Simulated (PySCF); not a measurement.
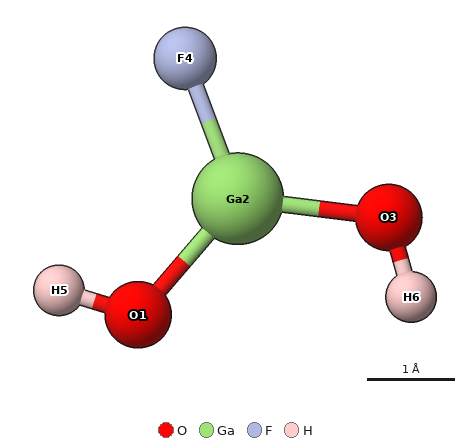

*The input geometry (ball-and-stick view, seen on its broad side; atoms are numbered from 1 in the order of the input). Sticks mark near contacts.*

# Run report: GaH$_{2}$O$_{2}$F, excited-state calculation

GaH$_{2}$O$_{2}$F, computed with ADC(2)/ccECP-aug-cc-pVDZ, RHF, core potentials ccecp (PySCF 2.14.0).

The geometry comes from this level: PBE0-D4/def2-TZVP.

### What the program printed
```
PySCF version 2.14.0

[INPUT] num. atoms = 6
[INPUT] num. electrons = 24
[INPUT] charge = 0
[INPUT] spin (= nelec alpha-beta = 2S) = 0
[INPUT] symmetry False subgroup None
[INPUT] Mole.unit = angstrom
[INPUT] Symbol           X                Y                Z      unit          X                Y                Z       unit  Magmom
[INPUT]  1 O     -0.297200000000   1.351000000000  -0.574800000000 AA   -0.561626604221   2.553019994287  -1.086214576400 Bohr   0.0
[INPUT]  2 Ga    -0.068200000000  -0.342400000000  -0.117600000000 AA   -0.128879321695  -0.647042225051  -0.222231792249 Bohr   0.0
[INPUT]  3 O      0.794400000000  -0.842300000000   1.335300000000 AA    1.501198433354  -1.591716314721   2.523351294132 Bohr   0.0
[INPUT]  4 F     -0.722600000000  -1.588800000000  -1.144800000000 AA   -1.365516097611  -3.002396866709  -2.163358467402 Bohr   0.0
[INPUT]  5 H     -0.788800000000   1.459000000000  -1.392800000000 AA   -1.490615967057   2.757110415740  -2.632010546294 Bohr   0.0
[INPUT]  6 H      1.124200000000  -0.100400000000   1.848500000000 AA    2.124430109236  -0.189728502906   3.493158741259 Bohr   0.0

nuclear repulsion = 50.1623883643828
number of shells = 42
number of NR pGTOs = 252
number of NR cGTOs = 106
basis = ccecp-aug-cc-pvdz
ecp = ccecp

******** <class 'pyscf.scf.hf.RHF'> ********
method = RHF
initial guess = minao
damping factor = 0
level_shift factor = 0
DIIS = <class 'pyscf.scf.diis.CDIIS'>
diis_start_cycle = 1
diis_space = 8
diis_damp = 0
SCF conv_tol = 1e-10
SCF conv_tol_grad = None
SCF max_cycles = 50
direct_scf = True
direct_scf_tol = 1e-13
Set gradient conv threshold to 1e-05
Initial guess from minao.
init E= -58.1110044599877
  HOMO = -0.509617758702522  LUMO = -0.096705624229426  gap/eV = 11.23591
cycle= 1 E= -58.7124378009044  delta_E= -0.601  |g|= 0.819  |ddm|= 4.36
  HOMO = -0.423899531705828  LUMO = 0.0164286253189623  gap/eV = 11.98194
cycle= 2 E= -58.8002641777059  delta_E= -0.0878  |g|= 0.51  |ddm|= 2.04
  HOMO = -0.518631017583267  LUMO = 0.0142692479675539  gap/eV = 14.50095
cycle= 3 E= -58.8480421464045  delta_E= -0.0478  |g|= 0.0382  |ddm|= 0.672
  HOMO = -0.508276120259605  LUMO = 0.0160681710924035  gap/eV = 14.26813
cycle= 4 E= -58.8485396019402  delta_E= -0.000497  |g|= 0.00812  |ddm|= 0.103
  HOMO = -0.508912192805118  LUMO = 0.0160047171287239  gap/eV = 14.28372
cycle= 5 E= -58.8485755919787  delta_E= -3.6e-05  |g|= 0.00355  |ddm|= 0.028
  HOMO = -0.508253420110483  LUMO = 0.0159954739483392  gap/eV = 14.26554
cycle= 6 E= -58.848580344347  delta_E= -4.75e-06  |g|= 0.00134  |ddm|= 0.0066
  HOMO = -0.508218725574309  LUMO = 0.0159758323840187  gap/eV = 14.26406
cycle= 7 E= -58.8485816554144  delta_E= -1.31e-06  |g|= 0.000326  |ddm|= 0.00495
  HOMO = -0.508151841472448  LUMO = 0.0159744109213191  gap/eV = 14.26220
cycle= 8 E= -58.848581749971  delta_E= -9.46e-08  |g|= 5.67e-05  |ddm|= 0.0015
  HOMO = -0.508140695507126  LUMO = 0.0159749898326975  gap/eV = 14.26191
cycle= 9 E= -58.8485817517528  delta_E= -1.78e-09  |g|= 2.61e-05  |ddm|= 0.000196
  HOMO = -0.508139658375634  LUMO = 0.0159748966143338  gap/eV = 14.26188
cycle= 10 E= -58.8485817519739  delta_E= -2.21e-10  |g|= 8.08e-06  |ddm|= 5.39e-05
  HOMO = -0.5081388142106  LUMO = 0.0159748871175718  gap/eV = 14.26186
cycle= 11 E= -58.8485817520074  delta_E= -3.35e-11  |g|= 1.99e-06  |ddm|= 2.3e-05
  HOMO = -0.508139098032263  LUMO = 0.0159748936010997  gap/eV = 14.26187
```

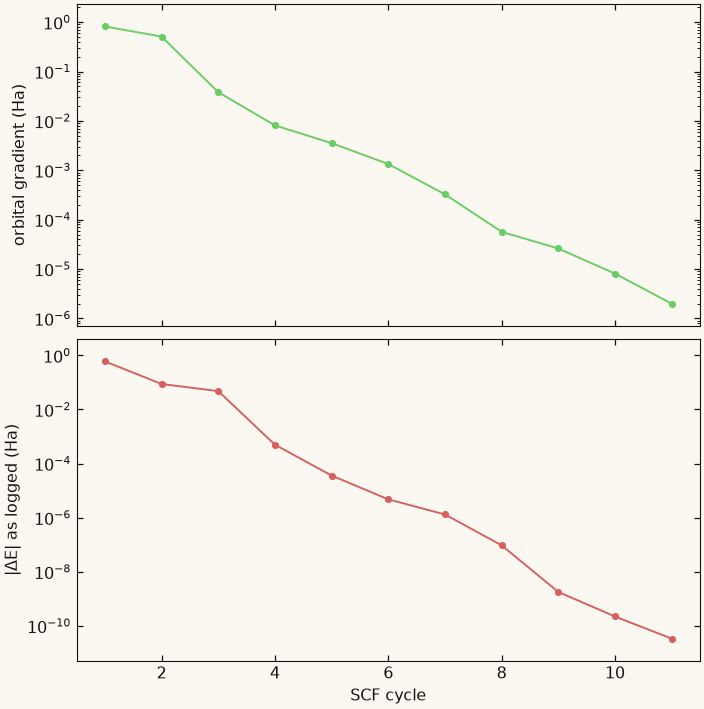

*Convergence of the self-consistent field: orbital gradient and size of the energy change against the SCF cycle.*

The residual falls at every step.

```
Extra cycle  E= -58.8485817520092  delta_E= -1.78e-12  |g|= 1.04e-06  |ddm|= 4.46e-06
converged SCF energy = -58.8485817520092

******** <class 'pyscf.adc.radc.RADC'> ********
******** ADC Orbital Information ********
Number of Frozen Occupied Orbitals: 0
Number of Frozen Virtual Orbitals: 0
Number of Active Occupied Orbitals: 12
Number of Active Virtual Orbitals: 94
*****************************************
Reference correlation energy (doubles): -0.66886525
MP2 correlation energy of reference state (a.u.) = -0.66886525

******** <class 'pyscf.adc.radc_ee.RADCEE'> ********
max_space = 12
max_cycle = 50
conv_tol = 1e-08

*************************************************************
        ADC calculation summary (singlet states only)
*************************************************************
adc(2) root 0  |  Energy (Eh) =   0.2320270922  |  Energy (eV) =   6.31377877  |  Osc. strength = 0.00001513  |  conv = True
adc(2) root 1  |  Energy (Eh) =   0.2522345675  |  Energy (eV) =   6.86365218  |  Osc. strength = 0.10831095  |  conv = True
adc(2) root 2  |  Energy (Eh) =   0.2677420000  |  Energy (eV) =   7.28563092  |  Osc. strength = 0.13741489  |  conv = True
root  energy (eV)  strength
  1     6.3138    0.00002
  2     6.8637    0.10831
  3     7.2856    0.13741
```

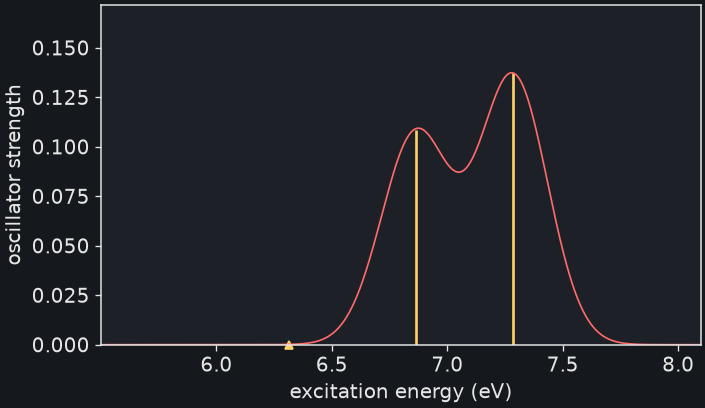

*Computed excitations as sticks (degenerate states added up, dark ones marked on the axis), with a Gaussian envelope of 0.35 eV full width at half maximum, scaled to the tallest.*

Of the 3 states the lowest lies at 6.31 eV (f = 0.000); the strongest line is at 7.29 eV, or 170 nm (f = 0.137).

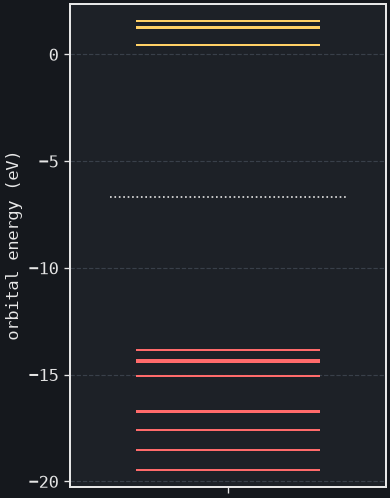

*Orbital energies near the frontier (SCF reference); the dotted line parts filled from empty levels, and levels within 0.02 eV of each other stand side by side.*

Highest filled −13.83 eV, lowest empty 0.43 eV, 14.26 eV apart.

The run was set up as follows.

### Input file (input.py)
```python
from pyscf import gto, scf, adc

molecule = gto.M(
    atom='''
O   -0.297200   1.351000  -0.574800
Ga  -0.068200  -0.342400  -0.117600
O    0.794400  -0.842300   1.335300
F   -0.722600  -1.588800  -1.144800
H   -0.788800   1.459000  -1.392800
H    1.124200  -0.100400   1.848500
''',
    spin=0,
    ecp='ccecp',
    verbose=4,
    max_memory=1860,
    basis='ccecp-aug-cc-pvdz',
)

mf = scf.RHF(molecule)
mf.conv_tol = 1e-10
mf.kernel()
if not mf.converged:
    mf = mf.newton().run(mf.mo_coeff, mf.mo_occ)

myadc = adc.ADC(mf)
myadc.method = 'adc(2)'

myadc.method_type = 'ee'
e, vec, osc, x = myadc.kernel(nroots=3)

roots = e * 27.211386
print('root  energy (eV)  strength')
for i, (w, f) in enumerate(zip(roots, osc), 1):
    print('%3d %10.4f %10.5f' % (i, w, f))
```

Command:
```bash
OMP_NUM_THREADS=1 python input.py
```

### Key numbers

```csv
quantity,value
outcome,converged
SCF energy,−58.848582 hartree
correlation energy,−0.668865 hartree
basis functions,106
HOMO of the SCF reference,−13.83 eV
LUMO of the SCF reference,0.43 eV
lowest excitation,6.31 eV
hardware,"1 thread of Arm Neoverse V1, 24 GiB of memory available, shared host"
wall time,66 s
peak memory,1.7 GiB
```
